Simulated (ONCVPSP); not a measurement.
**An ONCV potential for N, from input to tests**

Aim: build the potential from the settings below, then test how well it stands in for the atom: other configurations, scattering, ghost states and the plane-wave cutoff that it needs.

The numbers are computed with ONCVPSP 4.0.1.1 (patched build) (LDA (Perdew-Wang 92), scalar-relativistic, spin-unpolarised reference atom).

### 1 The design

Typed settings, in words:

```json
{
 "element": "nitrogen (N, Z = 7)",
 "type": "optimised norm-conserving Vanderbilt (ONCV)",
 "frozen core": "[He]",
 "valence charge": "5",
 "reference configuration": "2s2 2p2 (charge +1)",
 "partial waves": "2s: rc 1.10 bohr, ncon 4, nbas 9, qcut 6.2 1/bohr, 3 projectors, debl 3.5 Ha; 2p: rc 2.15 bohr, ncon 4, nbas 8, qcut 5.9 1/bohr, 2 projectors, debl 1.1 Ha",
 "local potential": "polynomial inside 0.95 bohr (lpopt 5, dvloc0 2 Ha)",
 "core correction": "polynomial model core, fcfact 0.3"
}
```

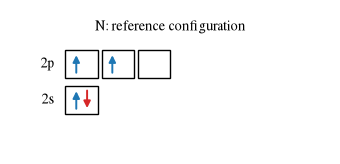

The outer shells as boxes. The arrows follow Hund's rule for the drawing; the calculation itself is spin-unpolarised.

The nodes and maxima of the atom's own shells, from an earlier all-electron run, set the scale for the radii.

All-electron outer shells of the reference configuration (LDA (PZ), scalar-relativistic, ld1.x):

```tsv
shell	level (eV)	outermost node (bohr)	outermost maximum (bohr)
1s	-398.47	–	0.15
2s	-32.25	0.32	0.99
2p	-20.82	–	0.91
```

### 2 Generating the potential

N.dat reads:

```
# ATOM AND REFERENCE CONFIGURATION
# atsym  z   nc   nv     iexc    psfile
  N 7.00    1    2  -001012      upf
#
#   n    l    f
    1    0    2.00
    2    0    2.00
    2    1    2.00
#
# PSEUDOPOTENTIAL AND OPTIMIZATION
# lmax
    1
#
#   l,   rc,      ep,       ncon, nbas, qcut
    0    1.10    0.00    4    9    6.20
    1    2.15    0.00    4    8    5.90
#
# LOCAL POTENTIAL
# lloc, lpopt,  rc(5),   dvloc0
    4    5    0.95    2.00
#
# VANDERBILT-KLEINMAN-BYLANDER PROJECTORs
# l, nproj, debl
    0    3    3.50
    1    2    1.10
#
# MODEL CORE CHARGE
# icmod, fcfact, rcfact
    1    0.30    0.00
#
# LOG DERIVATIVE ANALYSIS
# epsh1, epsh2, depsh
   -3.00    5.00    0.02
#
# OUTPUT GRID
# rlmax, drl
    6.00    0.01
#
# TEST CONFIGURATIONS
# ncnf
    4
# nvcnf
#   n    l    f
    2
    2    0    2.00
    2    1    3.00
#
    2
    2    0    2.00
    2    1    1.00
#
    2
    2    0    2.00
    2    1    0.00
#
    2
    2    0    0.00
    2    1    5.00
#
```

Command:

```
$ oncvpsp.x < N.dat > N.out
```

What the program wrote to N.out (without the consistency checks and plot data):

```text
ONCVPSP  (Optimized Norm-Conservinng Vanderbilt PSeudopotential)
scalar-relativistic version 4.0.1.1, modified

#   n    l    f        energy (Ha)
    1    0    2.00    -1.4643220E+01
    2    0    2.00    -1.1852038E+00
    2    1    2.00    -7.6502799E-01

Reference configufation results
  iterations    21
  all-electron total energy (Ha)   -5.35499663D+01

Begin loop to  construct optimized pseudo wave functions
and semi-local pseudopoentials for all angular momenta

   Wellstate for l =  0  n =  4
     eigenvalue =   2.3148
     asymptotic potential =   2.8148
     half-point radius =  2.7086

   Wellstate for l =  0  n =  5
     eigenvalue =   5.8148
     asymptotic potential =   6.3148
     half-point radius =  2.5124

Calculating optimized projector #   1

 for l=   0

    Fraction of norm inside rc  0.447055
    Optimizing pswf for qcut=   6.19 a_B^-1,  ecut=  19.14 Ha
    Residual kinetic energy error=  2.01D-03 Ha

    Energy error per electron        Cutoff
         Ha          eV             Ha
         0.01000     0.27211       13.25
         0.00100     0.02721       32.14
         0.00010     0.00272      175.03
         0.00001     0.00027      206.09

Calculating optimized projector #   2

 for l=   0

    Fraction of norm inside rc  0.063473
    Optimizing pswf for qcut=   6.19 a_B^-1,  ecut=  19.14 Ha
    Residual kinetic energy error=  2.17D-03 Ha

    Energy error per electron        Cutoff
         Ha          eV             Ha
         0.01000     0.27211       13.49
         0.00100     0.02721       22.03
         0.00010     0.00272       58.18
         0.00001     0.00027      138.66

Calculating optimized projector #   3

 for l=   0

    Fraction of norm inside rc  0.042788
    Optimizing pswf for qcut=   6.19 a_B^-1,  ecut=  19.14 Ha
    Residual kinetic energy error=  8.45D-03 Ha

    Energy error per electron        Cutoff
         Ha          eV             Ha
         0.01000     0.27211       18.59
         0.00100     0.02721       27.90
         0.00010     0.00272       95.13
         0.00001     0.00027      289.56

   Wellstate for l =  1  n =  4
     eigenvalue =   0.3350
     asymptotic potential =   0.8350
     half-point radius =  7.0004

Calculating optimized projector #   1

 for l=   1

    Fraction of norm inside rc  0.900730
    Optimizing pswf for qcut=   5.90 a_B^-1,  ecut=  17.43 Ha
    Residual kinetic energy error=  1.62D-05 Ha

    Energy error per electron        Cutoff
         Ha          eV             Ha
         0.01000     0.27211       10.73
         0.00100     0.02721       13.52
         0.00010     0.00272       15.88
         0.00001     0.00027       21.08

Calculating optimized projector #   2

 for l=   1

    Fraction of norm inside rc  0.093992
    Optimizing pswf for qcut=   5.90 a_B^-1,  ecut=  17.43 Ha
    Residual kinetic energy error=  4.30D-05 Ha

    Energy error per electron        Cutoff
         Ha          eV             Ha
         0.01000     0.27211       10.14
         0.00100     0.02721       13.62
         0.00010     0.00272       16.54
         0.00001     0.00027       30.82

Construct Vanderbilt / Kleinmman-Bylander projectors

B matrix Hermiticity error, ll=   0
   1   2   -1.7941E-04
   1   3    3.2330E-04
   2   3    1.0255E-04

  Orthonormal projector coefficients  2.4090E+01  7.6943E+00  2.1362E+00

B matrix Hermiticity error, ll=   1
   1   2   -2.6780E-05

  Orthonormal projector coefficients -1.6421E+00 -7.0696E-01

Model core correction analysis
  based on d2Exc/dn_idn_j

d2excae - all-electron derivatives

   -5.820535D-02   -5.317986D-02
   -5.318227D-02   -5.286170D-02

d2excps - pseudofunction derivatives with no core correction

   -6.048114D-02   -5.715542D-02
   -5.715671D-02   -5.513360D-02

rms 2nd derivative error    3.238134E-03

Polynomial model core charge

d2excps - pseudofunction derivatives with core correction

   -5.660211D-02   -5.480105D-02
   -5.480143D-02   -5.349919D-02

rms 2nd derivative error    1.434113E-03

Pseudoatom total energy   -9.025167

Diagnostic tests using Vanderbilt-Kleinman-Bylander pseudopotentials
  1 or more projectors used as specified by nproj input data

   l    rcore       rmatch      e in        delta e   norm test  slope test

   0   1.1035545   1.1370608  -1.1852038  -0.0000108   1.0000484   1.0000858
   0   1.1035545   1.1370608   2.3147962   0.0000028   1.0002278   1.0002278
   0   1.1035545   1.1370608   5.8147962   0.0001346   1.0003282   1.0003282

   1   2.1565901   2.2220689  -0.7650280  -0.0000007   1.0000295   1.0000336
   1   2.1565901   2.2220689   0.3349720   0.0000048   1.0000465   1.0000465

 Testing for bound ghosts
   n   l    E NL Schr. Eq   E Basis Diag.   E Cutoff

   1   0       -1.185215       -1.172379    366.25

   2   1       -0.765029       -0.764992     65.20

 Testing for highly-localized positive-energy ghosts
       l    <radius>/rc     E Basis Diag.   E Cutoff

Test configuration 0

   n   l     f        eae           eps        diff
   1   0  2.0000  -14.64322031
   2   0  2.0000   -1.18520382   -1.18521459   -1.08D-05
   2   1  2.0000   -0.76502799   -0.76502874   -7.48D-07

    Total energies and differences
      AE_ref= -5.35499663D+01  AE_tst= -5.35499663D+01  dif=  0.00D+00
      PS_ref= -9.02516684D+00  PS_tst= -9.02516684D+00  dif=  8.88D-15
      PSP excitation error= -8.88D-15

Test configuration 1

   n   l     f        eae           eps        diff
   1   0  2.0000  -14.02021223
   2   0  2.0000   -0.67696345   -0.67582577    1.14D-03
   2   1  3.0000   -0.26603821   -0.27114180   -5.10D-03

    Total energies and differences
      AE_ref= -5.35499663D+01  AE_tst= -5.40545669D+01  dif= -5.05D-01
      PS_ref= -9.02516684D+00  PS_tst= -9.53374329D+00  dif= -5.09D-01
      PSP excitation error=  3.98D-03

Test configuration 2

   n   l     f        eae           eps        diff
   1   0  2.0000  -15.45785262
   2   0  2.0000   -1.79689495   -1.78552972    1.14D-02
   2   1  1.0000   -1.38248897   -1.35486357    2.76D-02

    Total energies and differences
      AE_ref= -5.35499663D+01  AE_tst= -5.24852504D+01  dif=  1.06D+00
      PS_ref= -9.02516684D+00  PS_tst= -7.97191238D+00  dif=  1.05D+00
      PSP excitation error=  1.15D-02

Test configuration 3

   n   l     f        eae           eps        diff
   1   0  2.0000  -16.44732555
   2   0  2.0000   -2.49138995   -2.44974058    4.16D-02

    Total energies and differences
      AE_ref= -5.35499663D+01  AE_tst= -5.07517974D+01  dif=  2.80D+00
      PS_ref= -9.02516684D+00  PS_tst= -6.29296771D+00  dif=  2.73D+00
      PSP excitation error=  6.60D-02

Test configuration 4

   n   l     f        eae           eps        diff
   1   0  2.0000  -14.07054543
   2   1  5.0000   -0.29406316   -0.30381358   -9.75D-03

    Total energies and differences
      AE_ref= -5.35499663D+01  AE_tst= -5.32294020D+01  dif=  3.21D-01
      PS_ref= -9.02516684D+00  PS_tst= -8.72001384D+00  dif=  3.05D-01
      PSP excitation error=  1.54D-02
```

It took 4.1 s on 1 thread of Neoverse-N1, shared host.

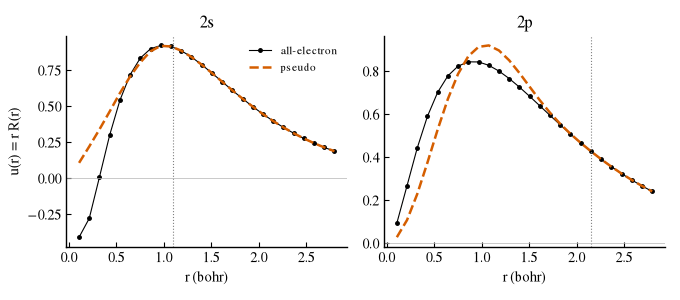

Bound waves of the atom and their pseudo partners (2s, 2p), with the matching radii dotted. The curves join 26 sampled radii.

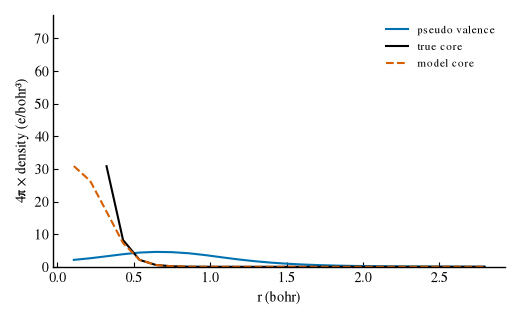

Valence density, true core and model core. The true core is left out near the nucleus, where the program caps it.

### 3 Transferability, from the output's test configurations

Excitation and ionisation energies from 2s2 2p2, with the error of the potential.

```csv
valence configuration,charge,ΔE all-electron (eV),error AE − PS (meV)
2s2 2p3,0,-13.731,+108
2s2 2p1,+2,28.973,+313
2s2 2p0,+3,76.143,+1796
2s0 2p5,0,8.723,+419
```

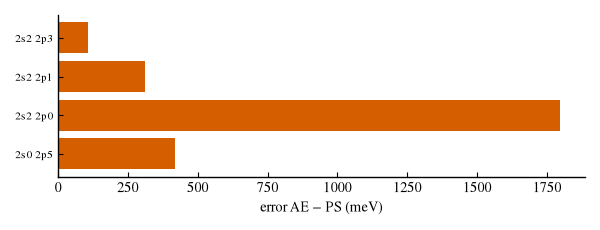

Error of the potential in each test configuration.

### 4 Does it scatter like the atom?

Taken from the files of the generation run. The phase is arctan(r·R′/R) of the radial function R, unwrapped, with energies in Ha. A pole is an energy at which the radial function vanishes at the test radius. The pseudo phase is shifted by a multiple of π to meet the all-electron one at the reference energy. Levels narrower than the energy grid can be missing from the poles. The last column is the largest difference on the grid between −0.5 and +0.5 Ha.

| channel | radius (bohr) | reference (Ha) | poles AE | poles PS | window around the reference with phases within 0.05 rad (Ha) | largest difference near zero (rad) |
| --- | --- | --- | --- | --- | --- | --- |
| s | 1.12 | -1.19 | 2.57 | 2.57 | the whole range | 0.000 |
| p | 2.18 | -0.77 | -0.56, 2.72 | -0.56, 2.76 | below 4.0 | 0.000 |

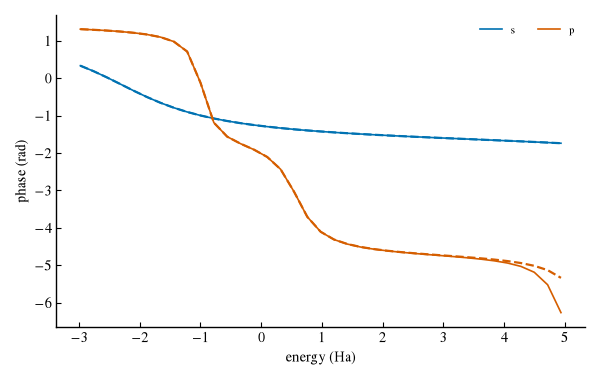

All-electron (solid) and pseudo (dashed) phases against energy.

### 5 Convergence and ghost test

From the same output: the cutoffs (Ha) at which the residual kinetic energy of the hardest occupied pseudo-wave falls to 1 and 0.1 mHa per electron are 32 Ha and 175 Ha.

The program's own ghost test: no bound ghost flagged; no localised positive-energy state flagged.

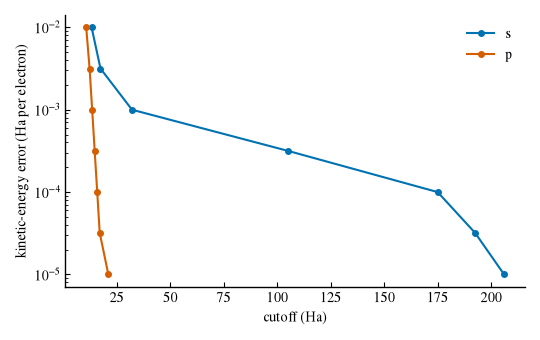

Convergence profile of the first projector's wave in each channel.

### 6 Results

| quantity | value |
| --- | --- |
| cutoffs for 1 and 0.1 mHa per electron, occupied waves | 32 Ha and 175 Ha |
| bound ghosts | none found |
| GHOST(+) flags | none at low energy |
| largest test error (AE − PS) | +1796 meV, for 2s2 2p0 |
| largest phase difference near zero energy, channels read | 0.000 rad |
| rms error of d²Exc/dn², without and with the model core | 3.24 and 1.43 mHa |

What this shows: The worst unpolarised test, 2s2 2p0, is off by 1796 meV on 76.1 eV; by total energies transferability rates as poor. That test lies far up in energy; among those under 40 eV, nearer to bonding, the largest error is 419 meV. It counts as of middling hardness, with 32 Ha needed at the looser tolerance. The tighter tolerance needs 175 Ha, and converged work needs a cutoff nearer that. At the looser tolerance the 2s wave is the slowest; 2p needs 14 Ha. It is free of bound ghosts as far as tested. Near zero energy the phases of the channels with partial waves agree within 0.001 rad.
